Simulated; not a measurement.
# MgBe2SeO2: what a guessed cell relaxes into, part 2 of 3

The task: take a trial cell of MgBe2SeO2 to zero force and stress.

DFT PBE, scalar-relativistic, plane waves, PAW. Earlier steps stand in the parts before.

### Step 4. Coarse relaxation

input.yaml reads:

```yaml
crystal:
  lattice:
    - [4.51151955, 0.0, 0.0]
    - [-2.25575977, 3.90709054, 0.0]
    - [0.0, 0.0, 4.35623611]
  atoms:
    - { symbol: Mg, position: [0.0, 0.0, 0.0] }
    - { symbol: Be, position: [0.33333333, 0.66666667, 0.5] }
    - { symbol: Be, position: [0.66666667, 0.33333333, 0.5] }
    - { symbol: Se, position: [0.0, 0.0, 0.5] }
    - { symbol: O, position: [0.33333333, 0.66666667, 0.0] }
    - { symbol: O, position: [0.66666667, 0.33333333, 0.0] }
basis:
  ecutwfc: 420
kpoints:
  mp_grid: { grid: [6, 6, 4] }
hamiltonian:
  xc: pbe
scf:
  occupations: { method: gaussian, width: 0.1 }
  lower_state_search: "off"
output:
  forces: true
  stress: true
  eigenvalues: true
relax:
  adjacent_minimum: "off"
  f_tol: 0.04
  max_steps: 70
  cell: { stress_tol: 0.4 }
```

On the command line:

```bash
> dft run input.yaml --threads 1 --pin off --max-ram 2560MiB --backend cpu --events-out ev --progress --plain --runs-dir out
```

Standard output:

```text
Warning: RAYON_NUM_THREADS=1 ignored (pool sized by the plan → 1); use --threads N
Engine: dft, x86_64-unknown-linux-gnu
Pseudopotentials: kind: paw
Pseudopotential: Mg, paw, valence charge 10, recommended cutoff 420 eV (normal), Mg.paw
Pseudopotential: Be, paw, valence charge 2, recommended cutoff 420 eV (normal), Be.paw
Pseudopotential: Se, paw, valence charge 16, recommended cutoff 420 eV (normal), Se.paw
Pseudopotential: O, paw, valence charge 6, recommended cutoff 420 eV (normal), O.paw
Functional definition: PBE
  parameter kappa = 0.804
  parameter beta = 0.06672455060314922
  exchange = pbe_x(kappa = kappa, mu = beta*pi^2/3)
  correlation = pbe_c(beta = beta)
Crystal: 6 atoms, lattice volume = 76.787 Å³
Basis set: ecut = 420 eV, 1521 PW (Γ), exchange–correlation on 64×64×60 points (8 copies of the dense FFT grid, shifted against one another)
Bands: 27, of which v1, the nominal top of the filled ones, is band 21 counted from 1 (20 counted from 0)
Symmetry: 24 space group operations
Space group: P6/mmm (ITA 191), of the structure as read, at distance tolerance 4.3e-5 Å
k-points: 21 of 144
Non-local potential: Mg, projectors of the file, l = 0: 3, l = 1: 2, l = 2: 1
Non-local potential: Be, projectors of the file, l = 0: 2, l = 1: 2, l = 2: 1
Non-local potential: Se, projectors of the file, l = 0: 2, l = 1: 2, l = 2: 3, l = 3: 1
Non-local potential: O, projectors of the file, l = 0: 2, l = 1: 2, l = 2: 1
PAW form: soft (Blöchl's): semilocal exchange-correlation on the pseudo side does not see the compensation charge
PAW one-centre angular grid: Mg, 110 points (default); XC on 64 Gauss nodes
PAW one-centre angular grid: Be, 110 points (default); XC on 64 Gauss nodes
PAW one-centre angular grid: Se, 590 points (default); XC on 64 Gauss nodes
PAW one-centre angular grid: O, 110 points (default); XC on 64 Gauss nodes
Initial density: superposition of atomic densities (neutral atoms: chi_scale 0, normalization atom), corrected by the library's trained network
Initial wavefunctions: pseudopotential atomic-orbital guess
Functional: x = pbe(κ = 0.804, μ = 0.2195149727645171), c = pbe(β = 0.06672455060314922)
SCF iter   1: F=—  HF=-8709.065071 eV  |F-HF|=—  |Δ(HF+E_count)|=         —  Δρ=9.34e-3  dr2=9.26e-2  ethr=1.77e-3  ⟨swp⟩=6.0  Hψ=2585  notcnv=0  defer=1
preconditioner: auto → Kerker (q_TF=auto, 2.467 Å⁻¹)  [metal: Δε(μ)=0.048 eV  Ē_g=10.115 eV  σ=0.100 eV  W_gap=0.26  n_scr=20 (ndim 8)  ℏωp=20.8 eV  f_vac=0.000  D(μ)=4.00/eV (n_scr^D=28)]
SCF iter   2: F=—  HF=-8709.056396 eV  |F-HF|=—  |Δ(HF+E_count)|=   8.68e-3  Δρ=3.08e-3  dr2=1.37e-2  ethr=2.20e-4  ⟨swp⟩=1.0  Hψ=735  notcnv=0  defer=1
SCF iter   3: F=—  HF=-8709.053554 eV  |F-HF|=—  |Δ(HF+E_count)|=   2.84e-3  Δρ=1.07e-3  dr2=1.95e-3  ethr=3.27e-5  ⟨swp⟩=1.0  Hψ=542  notcnv=0  defer=1
SCF iter   4: F=—  HF=-8709.052839 eV  |F-HF|=—  |Δ(HF+E_count)|=   7.15e-4  Δρ=3.47e-4  dr2=1.68e-4  ethr=4.64e-6  ⟨swp⟩=2.0  Hψ=749  notcnv=0  defer=1
SCF iter   5: F=—  HF=-8709.052798 eV  |F-HF|=—  |Δ(HF+E_count)|=   4.12e-5  Δρ=8.60e-5  dr2=7.39e-6  ethr=4.00e-7  ⟨swp⟩=2.0  Hψ=827  notcnv=0  defer=1
SCF iter   6: F=—  HF=-8709.052910 eV  |F-HF|=—  |Δ(HF+E_count)|=   1.13e-4  Δρ=2.52e-5  dr2=4.12e-7  ethr=1.76e-8  ⟨swp⟩=2.0  Hψ=988  notcnv=0  defer=1
SCF iter   7: F=-8709.052910 eV  HF=-8709.052910 eV  |F-HF|=1.57e-8  |Δ(HF+E_count)|=   9.89e-8  Δρ=1.05e-5  dr2=7.20e-8  ethr=2.38e-10  ⟨swp⟩=7.7  Hψ=2548  notcnv=0
SCF 1 converged in 7 iterations: F = -8709.052910 eV  dr2 = 7.20e-8
relax step   1: F+E_penalty+E_count = -8709.05291027 eV  Δ(F+E_penalty+E_count) = +0.000e0 eV  max|allowed force component| = 6.014e-17 eV/Å  Δτ_max = 0.0000 Å  P = -4.612 GPa  Ω = 76.787 Å³  (7 SCF iters, dr2 threshold 1.00e-7 eV, accepted)
Crystal: 6 atoms, lattice volume = 70.601 Å³
Basis set: ecut = 420 eV, 1365 PW (Γ), exchange–correlation on 64×64×60 points (8 copies of the dense FFT grid, shifted against one another)
Initial density: handed on by an earlier stage of this run
Initial wavefunctions: those handed on with the density
iter 1 solved again at ethr=1.76e-3 eV; its pass at ethr=3.10e-3 eV (dr2=7.41e-1 eV) is discarded
SCF iter   1: F=—  HF=-8709.298096 eV  |F-HF|=—  |Δ(HF+E_count)|=         —  Δρ=2.46e-2  dr2=7.40e-1  ethr=1.76e-3  ⟨swp⟩=1.0  Hψ=2918  notcnv=0
preconditioner: auto → Kerker (q_TF=auto, 2.502 Å⁻¹)  [metal: Δε(μ)=0.012 eV  Ē_g=10.395 eV  σ=0.100 eV  W_gap=0.07  n_scr=20 (ndim 8)  ℏωp=21.7 eV  f_vac=0.000  D(μ)=4.23/eV (n_scr^D=40)]
SCF iter   2: F=—  HF=-8709.243161 eV  |F-HF|=—  |Δ(HF+E_count)|=   5.49e-2  Δρ=6.33e-3  dr2=6.21e-2  ethr=1.76e-3  ⟨swp⟩=1.0  Hψ=567  notcnv=0
SCF iter   3: F=—  HF=-8709.237962 eV  |F-HF|=—  |Δ(HF+E_count)|=   5.20e-3  Δρ=2.32e-3  dr2=2.33e-3  ethr=1.48e-4  ⟨swp⟩=1.0  Hψ=567  notcnv=0
SCF iter   4: F=—  HF=-8709.237494 eV  |F-HF|=—  |Δ(HF+E_count)|=   4.68e-4  Δρ=7.81e-4  dr2=5.51e-4  ethr=5.54e-6  ⟨swp⟩=2.0  Hψ=837  notcnv=0
SCF iter   5: F=—  HF=-8709.237557 eV  |F-HF|=—  |Δ(HF+E_count)|=   6.26e-5  Δρ=3.44e-4  dr2=7.33e-5  ethr=1.31e-6  ⟨swp⟩=2.0  Hψ=680  notcnv=0
SCF iter   6: F=—  HF=-8709.237557 eV  |F-HF|=—  |Δ(HF+E_count)|=   1.09e-7  Δρ=3.06e-4  dr2=9.29e-5  ethr=1.75e-7  ⟨swp⟩=2.8  Hψ=987  notcnv=0
SCF iter   7: F=—  HF=-8709.237551 eV  |F-HF|=—  |Δ(HF+E_count)|=   5.60e-6  Δρ=1.08e-4  dr2=1.23e-5  ethr=1.75e-7  ⟨swp⟩=1.0  Hψ=582  notcnv=0
SCF iter   8: F=-8709.237550 eV  HF=-8709.237550 eV  |F-HF|=9.29e-8  |Δ(HF+E_count)|=   1.01e-6  Δρ=8.11e-6  dr2=1.18e-7  ethr=1.43e-9  ⟨swp⟩=3.3  Hψ=2153  notcnv=0
SCF 2 converged in 8 iterations: F = -8709.237550 eV  dr2 = 1.18e-7
relax step   2: F+E_penalty+E_count = -8709.23754990 eV  Δ(F+E_penalty+E_count) = -1.846e-1 eV  max|allowed force component| = 7.556e-17 eV/Å  Δτ_max = 0.0000 Å  P = +1.048 GPa  Ω = 70.601 Å³  energy of the carried Pulay correction = +1.422e-2 eV  (8 SCF iters, dr2 threshold 6.00e-7 eV, accepted)
Crystal: 6 atoms, lattice volume = 68.132 Å³
Basis set: ecut = 420 eV, 1317 PW (Γ), exchange–correlation on 64×64×60 points (8 copies of the dense FFT grid, shifted against one another)
iter 1 solved again at ethr=1.50e-3 eV; its pass at ethr=3.10e-3 eV (dr2=6.28e-1 eV) is discarded
SCF iter   1: F=—  HF=-8709.360400 eV  |F-HF|=—  |Δ(HF+E_count)|=         —  Δρ=2.30e-2  dr2=6.28e-1  ethr=1.50e-3  ⟨swp⟩=1.0  Hψ=2936  notcnv=0
preconditioner: auto → Kerker (q_TF=auto, 2.517 Å⁻¹)  [metal: Δε(μ)=0.029 eV  Ē_g=10.566 eV  σ=0.100 eV  W_gap=0.16  n_scr=20 (ndim 8)  ℏωp=22.0 eV  f_vac=0.000  D(μ)=4.24/eV (n_scr^D=52)]
SCF iter   2: F=—  HF=-8709.309040 eV  |F-HF|=—  |Δ(HF+E_count)|=   5.14e-2  Δρ=6.59e-3  dr2=6.99e-2  ethr=1.49e-3  ⟨swp⟩=1.0  Hψ=567  notcnv=0
SCF iter   3: F=—  HF=-8709.302555 eV  |F-HF|=—  |Δ(HF+E_count)|=   6.48e-3  Δρ=2.66e-3  dr2=2.92e-3  ethr=1.66e-4  ⟨swp⟩=1.0  Hψ=567  notcnv=0
SCF iter   4: F=—  HF=-8709.302159 eV  |F-HF|=—  |Δ(HF+E_count)|=   3.96e-4  Δρ=1.67e-3  dr2=2.91e-3  ethr=6.94e-6  ⟨swp⟩=2.0  Hψ=868  notcnv=0  defer=1
SCF iter   5: F=—  HF=-8709.301951 eV  |F-HF|=—  |Δ(HF+E_count)|=   2.08e-4  Δρ=1.84e-4  dr2=4.17e-5  ethr=6.92e-6  ⟨swp⟩=1.0  Hψ=600  notcnv=0  defer=1
SCF iter   6: F=—  HF=-8709.302214 eV  |F-HF|=—  |Δ(HF+E_count)|=   2.63e-4  Δρ=2.13e-4  dr2=3.53e-5  ethr=9.92e-8  ⟨swp⟩=2.0  Hψ=981  notcnv=0  defer=1
SCF iter   7: F=—  HF=-8709.302212 eV  |F-HF|=—  |Δ(HF+E_count)|=   1.36e-6  Δρ=1.75e-4  dr2=2.67e-5  ethr=8.40e-8  ⟨swp⟩=1.0  Hψ=550  notcnv=0  defer=1
SCF iter   8: F=—  HF=-8709.302211 eV  |F-HF|=—  |Δ(HF+E_count)|=   1.89e-6  Δρ=5.71e-5  dr2=2.97e-6  ethr=6.36e-8  ⟨swp⟩=1.0  Hψ=550  notcnv=0  defer=1
SCF iter   9: F=-8709.302210 eV  HF=-8709.302210 eV  |F-HF|=7.30e-8  |Δ(HF+E_count)|=   2.30e-7  Δρ=8.68e-6  dr2=8.13e-8  ethr=1.43e-9  ⟨swp⟩=5.6  Hψ=2206  notcnv=0
SCF 3 converged in 9 iterations: F = -8709.302210 eV  dr2 = 8.13e-8
relax step   3: F+E_penalty+E_count = -8709.30221022 eV  Δ(F+E_penalty+E_count) = -6.466e-2 eV  max|allowed force component| = 1.172e-16 eV/Å  Δτ_max = 0.0000 Å  P = +3.209 GPa  Ω = 68.132 Å³  energy of the carried Pulay correction = +2.054e-2 eV  (9 SCF iters, dr2 threshold 6.00e-7 eV, accepted)
[... 12 lines left out ...]
relax step   4: F+E_penalty+E_count = -8709.36087087 eV  Δ(F+E_penalty+E_count) = -5.866e-2 eV  max|allowed force component| = 2.220e-16 eV/Å  Δτ_max = 0.0000 Å  P = +2.150 GPa  Ω = 68.107 Å³  energy of the carried Pulay correction = +2.136e-2 eV  (7 SCF iters, dr2 threshold 6.00e-7 eV, accepted)
[... 11 lines left out ...]
relax step   5: F+E_penalty+E_count = -8709.36735879 eV  Δ(F+E_penalty+E_count) = -6.488e-3 eV  max|allowed force component| = 3.701e-17 eV/Å  Δτ_max = 0.0000 Å  P = -0.181 GPa  Ω = 69.662 Å³  energy of the carried Pulay correction = +1.781e-2 eV  (6 SCF iters, dr2 threshold 6.00e-7 eV, accepted)
[... 12 lines left out ...]
relax step   6: F+E_penalty+E_count = -8709.36612703 eV  Δ(F+E_penalty+E_count) = +1.232e-3 eV  max|allowed force component| = 1.943e-16 eV/Å  Δτ_max = 0.0000 Å  P = -0.261 GPa  Ω = 69.662 Å³  stress off target by 4.73e-1 GPa  SCF on the basis re-selected at this cell (its energy is not comparable with the rows above)  (6 SCF iters)
[... 12 lines left out ...]
relax step   7: F+E_penalty+E_count = -8709.36749296 eV  Δ(F+E_penalty+E_count) = -1.366e-3 eV  max|allowed force component| = 2.436e-16 eV/Å  Δτ_max = 0.0000 Å  P = +0.008 GPa  Ω = 69.424 Å³  energy of the carried Pulay correction = +5.770e-4 eV  (6 SCF iters, dr2 threshold 5.59e-7 eV, accepted)
iter 1 solved again at ethr=4.82e-6 eV; its pass at ethr=3.10e-3 eV (dr2=2.03e-3 eV) is discarded
SCF iter   1: F=—  HF=-8709.367215 eV  |F-HF|=—  |Δ(HF+E_count)|=         —  Δρ=2.60e-5  dr2=1.15e-7  ethr=4.82e-6  ⟨swp⟩=2.3  Hψ=3553  notcnv=0
eigensolver tolerance schedule: the retry pair's looser diagonalisation over-reported the residual by 17649.89 of it (diagonalisation noise at an unbounded share of the residual, at the tolerance the schedule requests for it); recorded, not acted on — ethr = c·dr2/N_el stays at c = 1.0e-1
preconditioner: auto → Kerker (q_TF=auto, 2.509 Å⁻¹)  [metal: Δε(μ)=0.019 eV  Ē_g=10.504 eV  σ=0.100 eV  W_gap=0.11  n_scr=20 (ndim 8)  ℏωp=21.8 eV  f_vac=0.000  D(μ)=4.26/eV (n_scr^D=52)]
SCF iter   2: F=—  HF=-8709.367099 eV  |F-HF|=—  |Δ(HF+E_count)|=   1.16e-4  Δρ=1.52e-5  dr2=5.75e-8  ethr=2.73e-10  ⟨swp⟩=3.0  Hψ=1409  notcnv=0
SCF iter   3: F=—  HF=-8709.367099 eV  |F-HF|=—  |Δ(HF+E_count)|=   4.97e-8  Δρ=5.90e-6  dr2=7.86e-9  ethr=1.37e-10  ⟨swp⟩=2.1  Hψ=740  notcnv=0
iter 4 did not close the SCF: its close was put off for the readings that it lacked (scf_convergence_deferred on its scf_iter line)
SCF iter   4: F=-8709.367099 eV  HF=-8709.367099 eV  |F-HF|=1.18e-9  |Δ(HF+E_count)|=   1.29e-8  Δρ=1.34e-6  dr2=1.64e-9  ethr=1.87e-11  ⟨swp⟩=2.0  Hψ=823  notcnv=0
iter 5 did not close the SCF: its close was put off for the readings that it lacked (scf_convergence_deferred on its scf_iter line)
SCF iter   5: F=-8709.367099 eV  HF=-8709.367099 eV  |F-HF|=3.93e-10  |Δ(HF+E_count)|=  2.86e-10  Δρ=7.73e-7  dr2=4.95e-10  ethr=3.90e-12  ⟨swp⟩=2.6  Hψ=918  notcnv=0
SCF iter   6: F=-8709.367099 eV  HF=-8709.367099 eV  |F-HF|=8.73e-11  |Δ(HF+E_count)|=  6.55e-11  Δρ=4.32e-7  dr2=1.37e-10  ethr=1.18e-12  ⟨swp⟩=2.0  Hψ=1707  notcnv=0
SCF 8 converged in 6 iterations: F = -8709.367099 eV  dr2 = 1.37e-10
relax step   8: F+E_penalty+E_count = -8709.36709864 eV  Δ(F+E_penalty+E_count) = +3.943e-4 eV  max|allowed force component| = 2.529e-16 eV/Å  Δτ_max = 0.0000 Å  P = -0.003 GPa  Ω = 69.424 Å³  stress off target by 6.79e-2 GPa  SCF on the basis re-selected at this cell (its energy is not comparable with the rows above)  (6 SCF iters)
basis re-selected at this cell: Δ(F+E_penalty+E_count) = +3.943e-4 eV, ΔP = -0.011 GPa vs the last step (what re-selecting the basis moved, of the pressure what is left beyond the Pulay correction that the steps carried, after the strain that the cell walked since its last selection, with what the two solves' SCF thresholds leave and, on support functions, any second-order correction that the steps lacked; it is no measure of the basis error at this ecutwfc). This SCF's stress stands 6.79e-2 GPa from its target on what of the cell is left free (relax.cell.stress_tol is 4.00e-1 GPa) and its largest allowed force component is 2.53e-16 eV/Å (relax.f_tol is 4.00e-2 eV/Å): within both
SCF converged after 6 iterations
Free energy (F): -8709.367099 eV
Harris-Foulkes:  -8709.367099 eV  (|F-HF|=8.73e-11)
Internal energy: -8709.345780 eV  (E = F + TS)
E sigma→0 (E₀):  -8709.356440 eV
Entropy (-TS):   -0.021318 eV (-3.553 meV/atom)
Fermi energy:    8.469613 eV
--- Per-component energies (eV) ---
  E_band       = -693.847773
  E_kinetic    = 575.931811
  E_local      = -4663.928791  (includes V_loc(G=0)·N_el)
  E_nonlocal   = -395.759112
  E_hartree    = 2015.852047
  E_xc         = -318.459516
  E_vxc        = -363.182733  (∫ρ·V_xc dr)
  E_paw        = -2635.393140  (= ΣΔE_a)
  E_vpaw       = 121.383019  (= ΣTr[D̂ρ^β])
  E_aug_tail   = 0.004023  (compensation charges beyond the density's cutoff)
  E_ewald      = -3287.593103
  E_smearing   = -0.021318  (= −TS)
  E_closure    = 0.000000  (closes the sum)
  Σ components = -8709.367099   (vs F -8709.367099, Δ=0.00e0)
--- Forces (eV/Å), atoms counted from 1 ---
  atom   1  Mg     0.00000000     0.00000000     0.00000000
  atom   2  Be     0.00000000    -0.00000000     0.00000000
  atom   3  Be    -0.00000000     0.00000000     0.00000000
  atom   4  Se     0.00000000    -0.00000000     0.00000000
  atom   5  O      0.00000000    -0.00000000     0.00000000
  atom   6  O     -0.00000000     0.00000000     0.00000000
  max |Σ_I F_I| component: 9.25e-17 eV/Å
--- Stress (GPa, compression-positive) ---
       -0.038134      -0.000000       0.000000
       -0.000000      -0.038134       0.000000
        0.000000       0.000000       0.067854
  P = ⅓ Tr σ = -0.0028 GPa (-0.028 kbar)
--- Band table (eV; the first three rows and the last of 21) ---
  k-point 0: bands = ["-66.4681", "-40.6081", "-40.6081", "-40.4649", "-40.4649", "-40.4366", "-33.3507", "-33.1644", "-33.1644", "-9.3423", "-7.0672", "-6.6259", "2.1278", "3.6751", "3.6751", "4.9428", "4.9428", "6.6367", "6.6770", "7.1615", "7.8998", "7.8998", "8.5007", "8.5007", "12.7550", "14.2265", "15.0382"]
  k-point 1: bands = ["-66.4681", "-40.6081", "-40.6081", "-40.4649", "-40.4649", "-40.4376", "-33.3494", "-33.1643", "-33.1643", "-9.2502", "-7.0693", "-6.7803", "2.4970", "3.7538", "3.7538", "5.0939", "5.0939", "5.3832", "6.6307", "7.6673", "7.6673", "8.1525", "8.1525", "8.2305", "13.6376", "14.4661", "14.6840"]
  k-point 2: bands = ["-66.4681", "-40.6081", "-40.6081", "-40.4650", "-40.4650", "-40.4386", "-33.3481", "-33.1642", "-33.1642", "-9.1468", "-7.0715", "-6.9442", "3.2041", "3.8394", "3.8394", "4.2006", "5.2767", "5.2767", "6.6255", "7.4369", "7.4369", "7.7878", "7.7878", "9.2242", "12.5451", "15.6736", "16.2323"]
  k-point 20: bands = ["-66.4681", "-40.6079", "-40.6079", "-40.4650", "-40.4650", "-40.4386", "-33.3479", "-33.1652", "-33.1652", "-8.1567", "-8.1567", "-6.4153", "0.8692", "0.8692", "2.2620", "5.9693", "6.3410", "6.3410", "6.5270", "6.5270", "8.9023", "9.8135", "11.6948", "11.6948", "12.6315", "12.6315", "16.5985"]
--- Relaxed structure (6 steps of the walk, 6 accepted, 2 SCFs on fresh bases) ---
  F+E_penalty+E_count = -8709.36709864 eV   max|allowed force component| = 2.529e-16 eV/Å   (the final SCF, on the basis selected at the relaxed cell)
  cell:  # Å, volume = 69.4237 Å³
    - [4.162243985582084, -2.6632631244039873e-9, 0.0]
    - [-2.0811219904845886, 3.604609029594707, 0.0]
    - [0.0, 0.0, 4.627241467637486]
  atoms:
    - { symbol: Mg, position: [1.3679914057262023e-34, 1.1707134947009537e-34, 0.0] }
    - { symbol: Be, position: [0.3333333333333334, 0.6666666666666667, 0.5] }
    - { symbol: Be, position: [0.6666666666666669, 0.33333333333333337, 0.5] }
    - { symbol: Se, position: [5.178417601185028e-35, -1.0269416573056964e-35, 0.5] }
    - { symbol: O, position: [0.3333333333333334, 0.6666666666666667, 0.0] }
    - { symbol: O, position: [0.6666666666666669, 0.33333333333333337, 0.0] }
```

Run time: 12 s. Hardware: 1 thread of Intel Xeon 6975P-C (Granite Rapids), shared host; peak memory 0.44 GiB.

The steps of the relaxation:

| step | E - E(step 1) (eV/cell) | largest force component (eV/Å) | pressure (GPa) | volume (Å³) |
| --- | --- | --- | --- | --- |
| 1 | 0.0000 | 0.0000 | -4.61 | 76.79 |
| 2 | -0.1846 | 0.0000 | 1.05 | 70.60 |
| 3 | -0.2493 | 0.0000 | 3.21 | 68.13 |
| 4 | -0.3080 | 0.0000 | 2.15 | 68.11 |
| 5 | -0.3144 | 0.0000 | -0.18 | 69.66 |
| 6 | -0.3132 | 0.0000 | -0.26 | 69.66 |
| 7 | -0.3146 | 0.0000 | 0.01 | 69.42 |
| 8 | -0.3142 | 0.0000 | 0.00 | 69.42 |

Step 1 is the start. Steps 6, 8 each repeat the geometry before them on a plane-wave basis chosen anew, so the energy can jump there without any move.

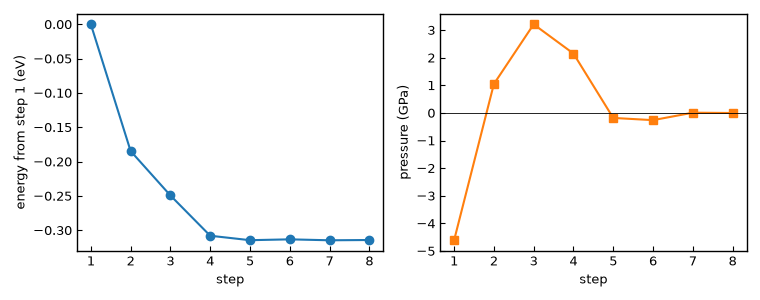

Energy and pressure along the relaxation.

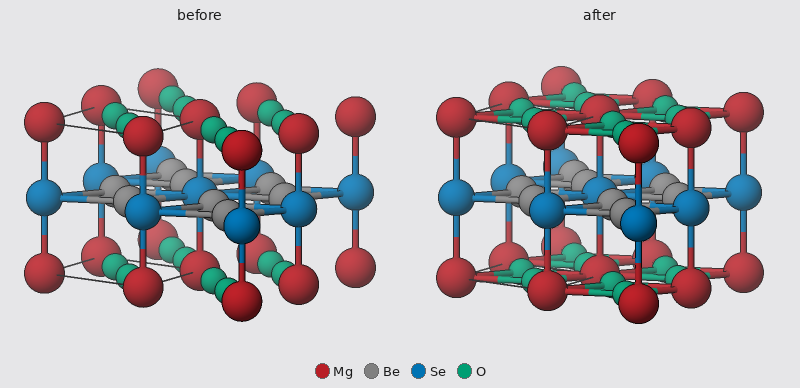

The structure before (left) and after (right) the relaxation, drawn at the same scale.

|  | before | after | change |
| --- | --- | --- | --- |
| a (Å) | 4.512 | 4.162 | -7.7 % |
| b (Å) | 4.512 | 4.162 | -7.7 % |
| c (Å) | 4.356 | 4.627 | +6.2 % |
| volume (Å³/atom) | 12.80 | 11.57 | -9.6 % |
| shortest distance (Å) | 2.178 | 2.314 | +6.2 % |
| space group (0.01 Å) | P6/mmm | P6/mmm | same |

Forces and stress were held to the start's 24 operations: a distortion of lower symmetry was not tested.

### Step 5. Spin check on a coarse mesh

input.yaml reads:

```yaml
crystal:
  lattice:
    - [4.1622439856, 0.0, 0.0]
    - [-2.0811219928, 3.6046090283, 0.0]
    - [0.0, 0.0, 4.6272414676]
  atoms:
    - { symbol: Mg, position: [0.0, 0.0, 0.0] }
    - { symbol: Be, position: [0.3333333333, 0.6666666667, 0.5] }
    - { symbol: Be, position: [0.6666666667, 0.3333333333, 0.5] }
    - { symbol: Se, position: [0.0, 0.0, 0.5] }
    - { symbol: O, position: [0.3333333333, 0.6666666667, 0.0], spin: 1.0 }
    - { symbol: O, position: [0.6666666667, 0.3333333333, 0.0], spin: 1.0 }
basis:
  ecutwfc: 420
kpoints:
  mp_grid: { grid: [6, 6, 4] }
hamiltonian:
  xc: pbe
scf:
  occupations: { method: gaussian, width: 0.1 }
  lower_state_search: "off"
output:
  forces: true
  stress: true
  eigenvalues: true
  populations: true
magnetization:
  spin_polarized: true
```

On the command line:

```bash
> dft run input.yaml --threads 1 --pin off --max-ram 2560MiB --backend cpu --events-out ev --progress --plain --runs-dir out
```

Standard output, shortened:

```text
[...]
SCF converged after 15 iterations
Magnetization: 1.1589 μB (21.5794 up, 20.4206 down)
Absolute magnetization: 1.2023 μB (∫|ρ↑−ρ↓|, with the PAW one-centre terms)
Spin contamination: 0.0090 ħ² per cell (⟨S²⟩ above its minimum at these occupations)
[...]
        0.000000       0.000000      -0.299732
  P = ⅓ Tr σ = 0.3065 GPa (3.065 kbar)
--- Band table (eV; the first three rows and the last of 42) ---
[... band rows left out ...]
[...]
--- Löwdin populations: 6 sites ---
  site symbol       q [e]    m [muB]
     0     Mg      8.4724    -0.0167
     1     Be      0.7976     0.0768
     2     Be      0.7976     0.0768
     3     Se     16.9486     0.0012
     4      O      6.9691     0.4578
     5      O      6.9691     0.4578
  spilling = 0.024891 (of n_electrons = 42.000000)
```

Run time: 4.2 s. Hardware: 1 thread of Intel Xeon 6975P-C (Granite Rapids), shared host; peak memory 0.44 GiB.

By site:

```csv
atom,moment in the atom's sphere (μB),Löwdin electrons
Mg1,0.00,8.47
Be2,0.07,0.80
Be3,0.07,0.80
Se4,0.01,16.95
O5,0.44,6.97
O6,0.44,6.97
```

The Löwdin counts miss 1.05 of the 42 electrons, which the atomic orbitals do not span, so they are no charges.

The same cell is solved with trial moments on O. The largest site moment that stays is 0.44 μB and the cell's total 1.16 μB. The workflow keeps spin only above 0.25 μB on a site, so spin is kept from here on.

(Part 2 of 3 ends here.)
